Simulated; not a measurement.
# The band structure of PtSe₂

Two layers of PtSe₂, a = 3.722 Å in the plane. The plot shows bands computed with PBE (a plane-wave cutoff of 420 eV and 6 × 6 × 1 k-points). Dots are the computed points. Zero is the top of the valence band.

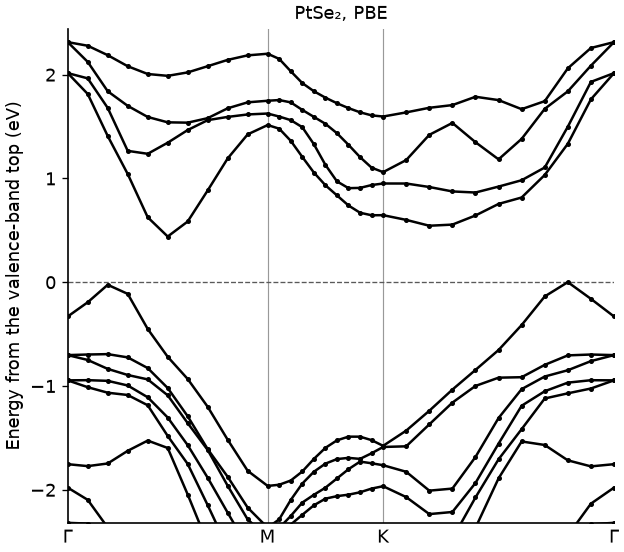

On the lines shown, the highest filled state is between Γ and K (about 20 % of the way from Γ), the lowest empty one between Γ and M (about 50 % of the way from Γ). That makes an indirect gap of 0.44 eV. Vertical transitions start at 1.08 eV, between Γ and M (about 40 % of the way from Γ). Spin–orbit coupling is left out.

Run time: 12 s on 1 × NVIDIA H100 80GB HBM3 (shared by up to 6 runs) with 3 threads of AMD EPYC 7R13 (Zen 3), shared host (SCF and bands, PBE, PtSe2, 6 atoms, k-mesh 6×6×1, cutoff 420 eV).
